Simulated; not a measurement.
# Band structure of 1T-PbClBr monolayer

1T-PbClBr monolayer, with a = 4.361 Å in the plane. The bands below were computed with PBE (a plane-wave cutoff of 420 eV and 18 × 18 × 1 k-points). Zero is the top of the valence band.

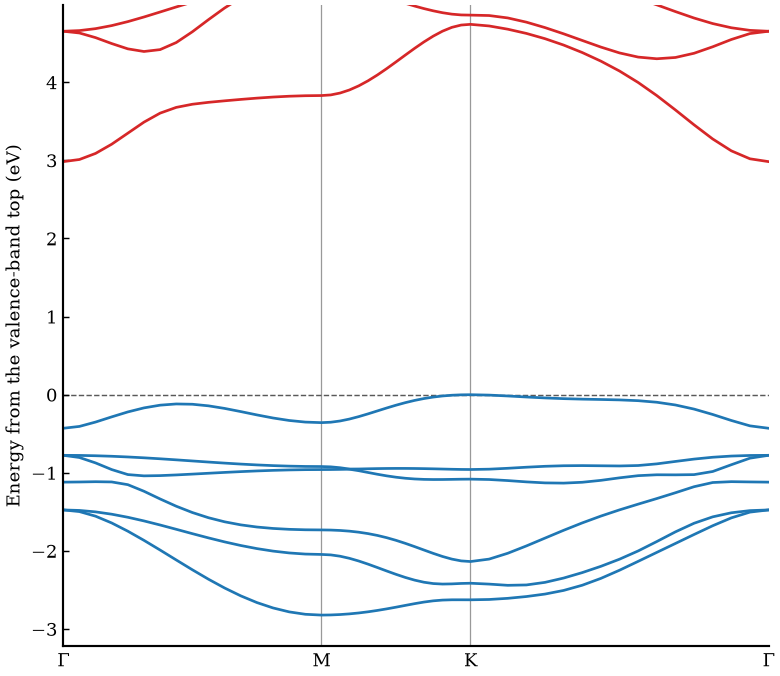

## Questions

1. Where on the path is the highest filled state?
2. Where is the bottom of the conduction band?
3. Is the gap on this path direct, and how large is it?

## Answers

1. At K.
2. At Γ.
3. Indirect, 2.98 eV; the smallest vertical gap is 3.41 eV.

Gaps from PBE tend to fall short of measured ones, often by a third or more. Spin–orbit coupling is left out.

The run (SCF, bands and DOS, PBE-D3(BJ), PbBrCl, 3 atoms, k-mesh 18×18×1, cutoff 420 eV) took 15 s on 2 threads of AMD EPYC 7R43 (Zen 3), shared host.
